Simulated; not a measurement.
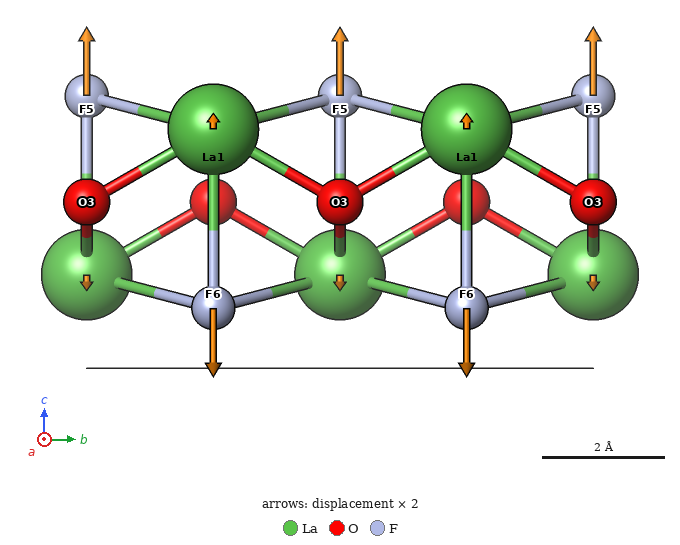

This is a relaxation of a slab of composition LaOF (coarse preliminary run). The starting structure is drawn; orange arrows show the displacements (the part carried along by the change of the cell is left out), magnified 2 times.

A ball-and-stick model of the 1 × 2 repeat of the cell, outlined in the plane, without the vacuum, seen along the a axis.

These are results of an electronic-structure code, DFT PBE+D3(BJ), scalar-relativistic, plane waves, PAW, not measurements.

The input:
```yaml
crystal:
  lattice:
    - [4.1814, 0.0, 0.0]
    - [0.0, 4.1814, 0.0]
    - [0.0, 0.0, 34.0]
  atoms:
    - { symbol: La, position: [0.0, 0.5, 0.5352941176] }
    - { symbol: La, position: [0.5, 0.0, 0.4647058824] }
    - { symbol: O, position: [0.0, 0.0, 0.5] }
    - { symbol: O, position: [0.5, 0.5, 0.5] }
    - { symbol: F, position: [0.5, 0.0, 0.5514036046] }
    - { symbol: F, position: [0.0, 0.5, 0.4485963954] }
  periodic: [true, true, false]
basis:
  ecutwfc: 420
kpoints:
  mp_grid: { grid: [6, 6, 1] }
hamiltonian:
  xc: pbe
  dispersion: d3bj
scf:
  occupations: { method: gaussian, width: 0.1 }
output:
  forces: true
  stress: true
  eigenvalues: true
relax:
  adjacent_minimum: "off"
  f_tol: 0.05
  max_steps: 80
  cell: { stress_2d_tol: 0.02 }
```

Run as
```bash
dft run input.yaml --threads 2 --pin off --max-ram 5632MiB --backend cpu --events-out ev --progress --plain --runs-dir out
```

Atoms of which element are displaced furthest, and by how much?

Answer. Fluorine: up to 0.58 Å, against 0.14 Å for lanthanum.

Describe the change and its energy.

Answer. The largest moves relative to the cell and the layer's centre, 0.58 Å, are those of F5 and F6. F5 goes along the normal (+c). Largest moves by element: F 0.58 Å, La 0.14 Å. O stays in place. In the plane the drawn cell goes a 4.181 → 3.791 Å (−9.3 %), b 8.363 → 7.582 Å (−9.3 %). Near-neighbour distances that change, for instance: La1–F6 2.948 → 3.668 Å, La1–F5 3.007 → 2.856 Å, La1–O3 2.411 → 2.322 Å. Bond angles that change, for instance: La2–F6–La2 159.0° → 139.6°, La1–O4–La1 120.3° → 109.5°, La1–O4–La2 104.3° → 109.5°. After 9 accepted moves (11 points after the start) the energy has fallen by 1.350 eV per cell of the calculation. Largest force component: 2.3 eV/Å at the start, 0.00012 eV/Å at the end. The SCF was repeated twice at an unchanged geometry on a basis and grid sized afresh for the cell, which shifted the energy by 17.5 meV per cell of the calculation at most.

Timing: the PBE+D3(BJ) cell relaxation behind this (6 atoms in its input) took 1.7 min (wall time) on 2 threads of Arm Neoverse V2, with a peak memory of 0.79 GiB. The host was shared with other jobs. The program was a development build.
